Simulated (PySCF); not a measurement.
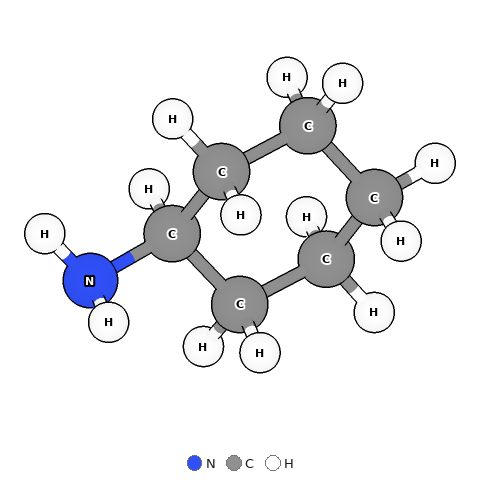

Structure of C₆H₁₃N (cyclohexylamine), SMILES NC1CCCCC1.

Simulated rotational absorption lines between 2 and 20 GHz at 3 K: rigid rotor with the equilibrium constants and dipole of one optimised conformer (PBE0-D3(BJ)/def2-SVP, PySCF 2.14.0), commonest isotopes; no centrifugal distortion, hyperfine structure, internal rotation or nuclear-spin weights; lines within 1 MHz of each other are summed. Lines of different type are drawn apart.

### What are the rotational constants, and what kind of rotor is it?

Rotational constants A, B, C = 4.280, 2.218, 1.611 GHz; Ray's κ = −0.54, an asymmetric top on the prolate side.

### Which dipole components drive the lines?

|μa|, |μb|, |μc| = 0.43, 1.04, 0.48 D; b-type lines carry 78 % of the intensity in this range.

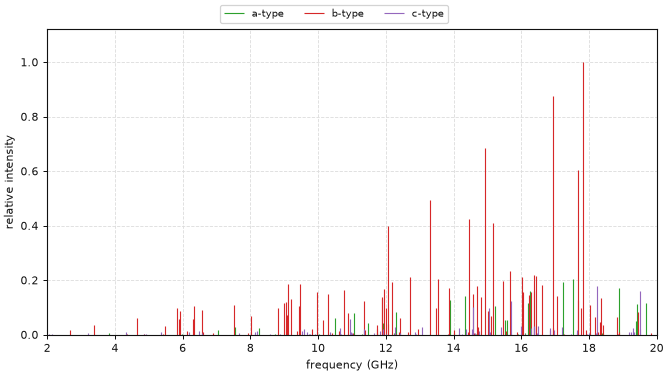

Known limits of this run: coarse grid, loose stop and no frequency check, small forces are noise and the end may be a saddle.

Time and hardware: the PBE0-D3(BJ)/def2-SVP geometry optimisation behind this (20 atoms in its input) needed 45 s on one thread (processor not recorded).
